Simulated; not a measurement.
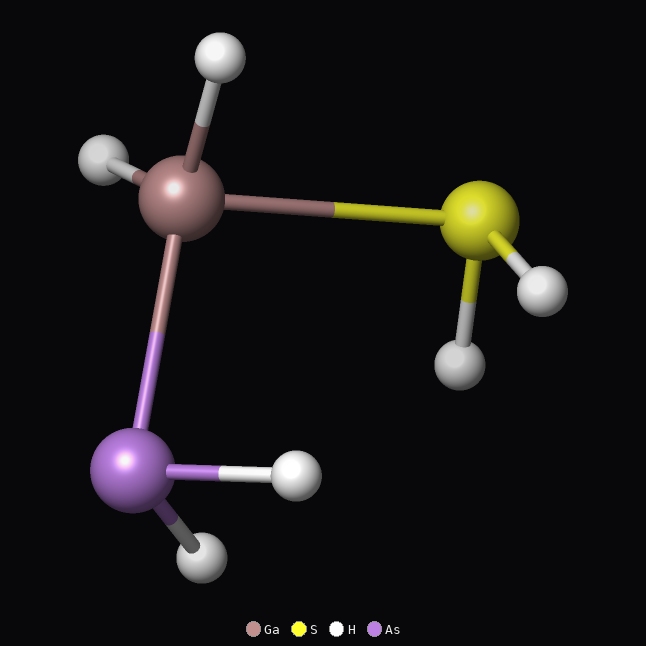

Figure made from data computed with an electronic-structure code.

A ball-and-stick model of a molecule.

Description:

It has 9 atoms: 1 arsenic, 1 gallium, 6 hydrogen and 1 sulfur (AsGaH₆S). The point group is Cs. Coordination, clear cases only: 1 S trigonal pyramidal; 1 As trigonal pyramidal.

Cost: the PBE0-D4/def2-TZVP run behind this (9 atoms in its input) took 50 s (wall time) on 8 threads of Arm Neoverse V1. The host was shared, so the time is rough. The program was a development build.
